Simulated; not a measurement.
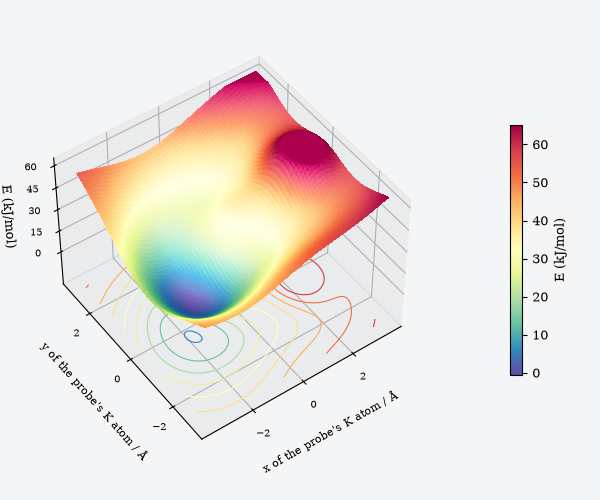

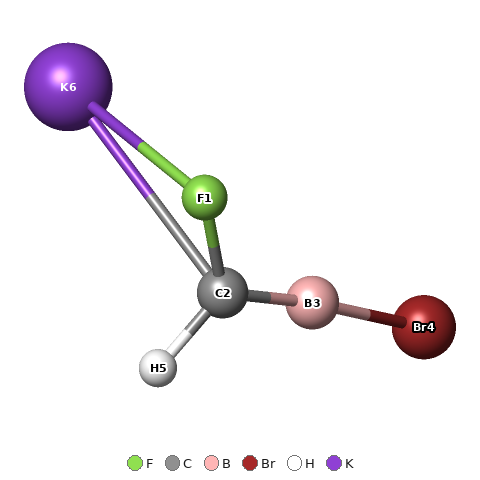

Energy landscape of CHBBrF (SMILES FC=BBr) with the probe K+. The probe is moved over a plane parallel to the molecule's main plane, 2.70 Å above it. First axis: x of the probe's K atom. Second axis: y of the probe's K atom. Nothing is relaxed (molecule and probe rigid). The grid has 13 × 11 points. Points are written as (first, second). Energies are in kJ/mol, from the lowest grid point. Method: RKS SPW92 (LDA)/def2-TZVP.

Drawn: a relief with its contours projected below, any walls above the top of the colour scale cut off. Between grid points the surface is interpolated. The second picture is the structure at the lowest point.

Question: Describe this landscape.

Answer: The lowest grid point is at (−1.74 Å, −0.58 Å) [nearest 1 F at 2.71 Å]. It is the only kind of minimum in the scanned range. The highest grid point, (2.32 Å, 0.00 Å) [nearest 1 Br at 2.71 Å], lies 74 kJ/mol above the lowest. Fitted over the points near the minimum, the curvatures are about 0.15 and 0.3 eV/Å² along the soft and the stiff direction.

The values on the grid:

| y of the probe's K atom ↓, x of the probe's K atom → | −3.48 | −2.90 | −2.32 | −1.74 | −1.16 | −0.58 | 0.00 | 0.58 | 1.16 | 1.74 | 2.32 | 2.90 | 3.48 |
| --- | --- | --- | --- | --- | --- | --- | --- | --- | --- | --- | --- | --- | --- |
| 2.90 | 57 | 54 | 51 | 49 | 48 | 49 | 51 | 55 | 58 | 62 | 65 | 68 | 70 |
| 2.32 | 50 | 46 | 41 | 37 | 36 | 37 | 40 | 44 | 49 | 53 | 58 | 62 | 65 |
| 1.74 | 43 | 36 | 29 | 26 | 26 | 28 | 31 | 35 | 39 | 45 | 50 | 55 | 60 |
| 1.16 | 35 | 26 | 18 | 15 | 19 | 25 | 30 | 32 | 36 | 43 | 50 | 55 | 57 |
| 0.58 | 28 | 17 | 8 | 6 | 14 | 25 | 33 | 36 | 40 | 51 | 62 | 63 | 59 |
| 0.00 | 23 | 12 | 3 | 1 | 7 | 20 | 31 | 37 | 44 | 60 | 74 | 72 | 62 |
| −0.58 | 22 | 12 | 3 | 0 | 4 | 13 | 24 | 32 | 41 | 58 | 72 | 70 | 61 |
| −1.16 | 25 | 16 | 9 | 6 | 8 | 15 | 23 | 29 | 37 | 49 | 58 | 60 | 58 |
| −1.74 | 31 | 24 | 20 | 18 | 20 | 24 | 30 | 35 | 40 | 46 | 51 | 54 | 57 |
| −2.32 | 38 | 34 | 31 | 31 | 33 | 37 | 41 | 45 | 47 | 50 | 53 | 57 | 61 |
| −2.90 | 44 | 42 | 41 | 41 | 44 | 47 | 50 | 53 | 56 | 57 | 59 | 62 | 66 |

The input of one point:

```yaml
crystal:
  periodic: [false, false, false]
  atoms:
    - { symbol: F, position_ang: [-1.904642, -0.394535, 0.0] }
    - { symbol: C, position_ang: [-0.865577, 0.457449, -4.0e-06] }
    - { symbol: B, position_ang: [0.490384, 0.118503, 8.0e-06] }
    - { symbol: Br, position_ang: [2.279836, -0.181417, -4.0e-06] }
    - { symbol: H, position_ang: [-1.16472, 1.51638, -1.0e-05] }
    - { symbol: K, position_ang: [-1.74, -0.58, 2.7] }
total_charge: 1
basis:
  gaussian: { orbitals: def2-TZVP }
hamiltonian:
  xc: lda
output:
  forces: true
```

Each point was launched as `dft run input.yaml --threads 1 --pin off --max-ram 2560MiB --backend cpu --events-out ev --progress --plain --runs-dir out`. The whole map (143 points run) took 12 min on 1 thread of Arm Neoverse V1, on a shared host.
